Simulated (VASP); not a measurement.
## Electronic structure of Sn₅S₈ (slab) in real space

```cif
data_structure
_symmetry_space_group_name_H-M 'P 1'
_symmetry_Int_Tables_number 1
_cell_length_a 7.4000
_cell_length_b 7.4000
_cell_length_c 14.9000
_cell_angle_alpha 90.000
_cell_angle_beta 90.000
_cell_angle_gamma 120.000
_cell_volume 706.61
loop_
_atom_site_label
_atom_site_type_symbol
_atom_site_fract_x
_atom_site_fract_y
_atom_site_fract_z
_atom_site_occupancy
Sn1 Sn 0.01035 0.00537 0.16422 1
Sn2 Sn 0.99988 0.50013 0.14299 1
Sn3 Sn 0.49464 0.00537 0.16424 1
Sn4 Sn 0.49464 0.48965 0.16422 1
Sn5 Sn 0.99985 0.50016 0.37717 1
S1 S 0.33319 0.16681 0.27020 1
S2 S 0.17329 0.32671 0.05769 1
S3 S 0.32061 0.66050 0.26723 1
S4 S 0.17330 0.84697 0.05770 1
S5 S 0.83950 0.17939 0.26723 1
S6 S 0.65303 0.32670 0.05770 1
S7 S 0.83949 0.66051 0.26723 1
S8 S 0.66654 0.83346 0.07106 1
```

Level of theory: Kohn-Sham DFT of a periodic cell, PBE, VASP PAW PBE potentials, recommended in VASP 6.6.1.

The density is the valence pseudo-density of a PAW calculation; it isn't the true density close to the nuclei.

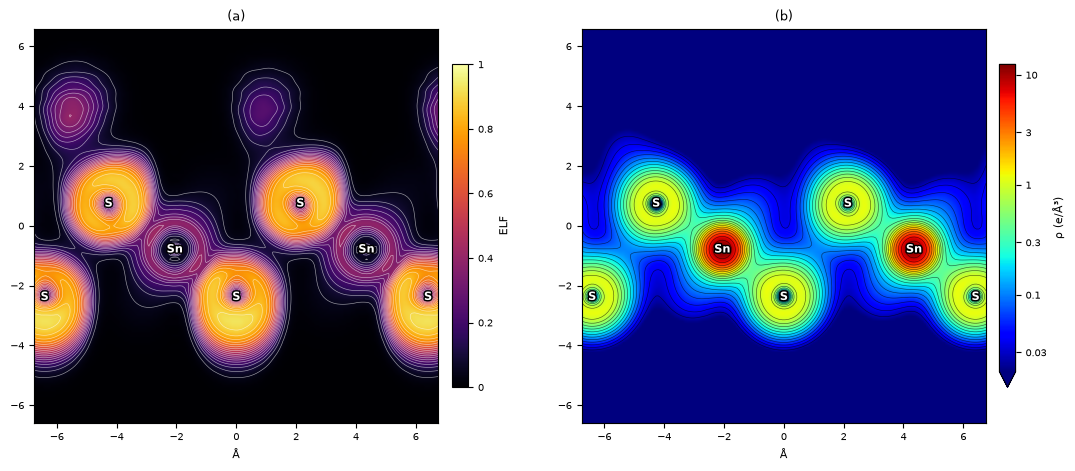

Figure 1. (a) electron localisation function; (b) valence pseudo-density on the (110) plane of the calculation cell, a cut from vacuum to vacuum.

### Read the bonding off the picture.

The plane passes through Sn and S nuclei.
Sn–S (2.60 Å): ρ is about 0.43 e/Å³ halfway; the ELF peaks at about 0.85 in the valence shell of S, 0.8 Å from its nucleus, and drops to about 0.35 between the two atoms.
Sn–S (2.69 Å): the density is about 0.35 e/Å³ at the midpoint; the ELF peaks at about 0.85 in the valence shell of S, 0.8 Å from its nucleus, and drops to about 0.35 between the two atoms.
The density dies away to nearly zero in the vacuum.
The ELF also peaks beside S, away from the bonds: lone-pair regions.

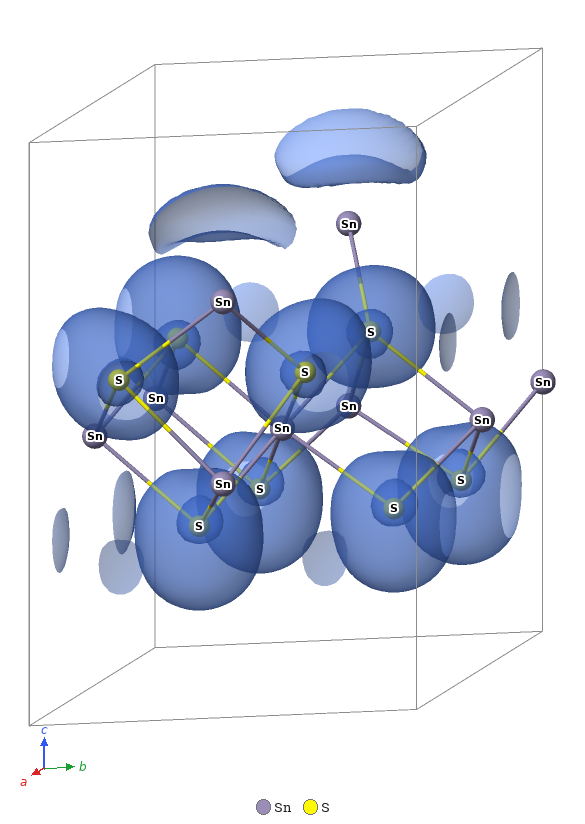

Figure 2. Isosurface of the electron localisation function at 0.7 (blue), seen slightly off an axis. Core shells and regions of very low density are left out. Sticks mark near contacts.

### What do the ELF domains correspond to?

At this value the surface marks out one lobe on Sn, pointing away from the bonds (lone pairs) and eight regions wrapped around S (the valence shell of each), counted in one cell of 13 atoms. Counts are for one cell; the picture repeats the cell along the surface.


Sn–S (2.56 Å): the ELF peaks at about 0.85 in the valence shell of S, 0.8 Å from its nucleus, and drops to about 0.40 between the two atoms.

Time and hardware: the PBE single point behind this (13 atoms in its input) took 8.7 min of wall time on one MPI rank of Intel Xeon Platinum 8488C (Sapphire Rapids). Launch command: `mpirun -np 1 vasp_std > vasp.out`. The host was shared with other jobs.
